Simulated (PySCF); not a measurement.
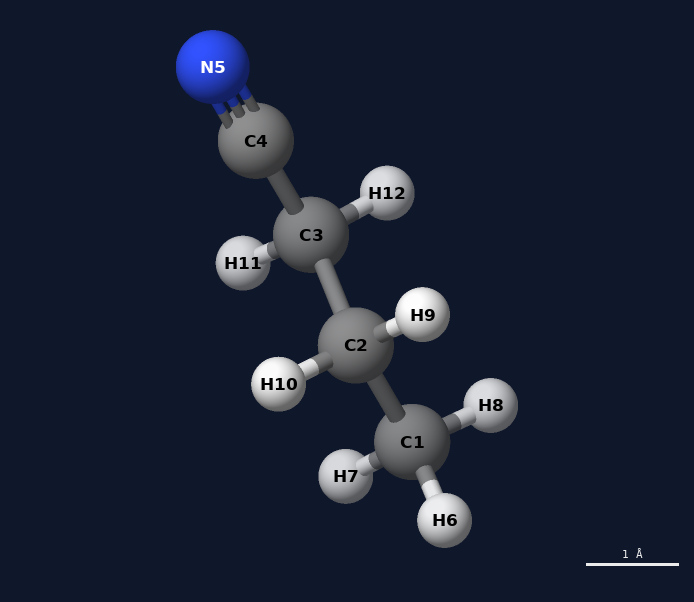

Numbered structure. The computed structure is the end point of a PBE0-D3(BJ)/def2-SVP optimisation. No frequency run is at hand to confirm it as a minimum.

How are the neighbours of atom 1 arranged?

Answer. C1 has 4 neighbours (C2 at 1.52, H6 at 1.10, H7 at 1.10, H8 at 1.10 Å); the arrangement is tetrahedral.

Describe the coordination of atom 2.

Answer. C2 has 4 neighbours (C1 at 1.52, C3 at 1.53, H9 at 1.10, H10 at 1.10 Å); the arrangement is tetrahedral.

What is the geometry at C4?

Answer. C4 has 2 neighbours (C3 at 1.46, N5 at 1.16 Å); the arrangement is linear.

What is the geometry at C3?

Answer. C3 has 4 neighbours (C2 at 1.53, C4 at 1.46, H11 at 1.10, H12 at 1.10 Å); the arrangement is tetrahedral.

What is the dihedral angle C1–C2–C3–C4?

Answer. 180° in size, that is anti.

Timing: the PBE0-D3(BJ)/def2-SVP geometry optimisation behind this (12 atoms in its input) took 18 s on one thread (processor not recorded).
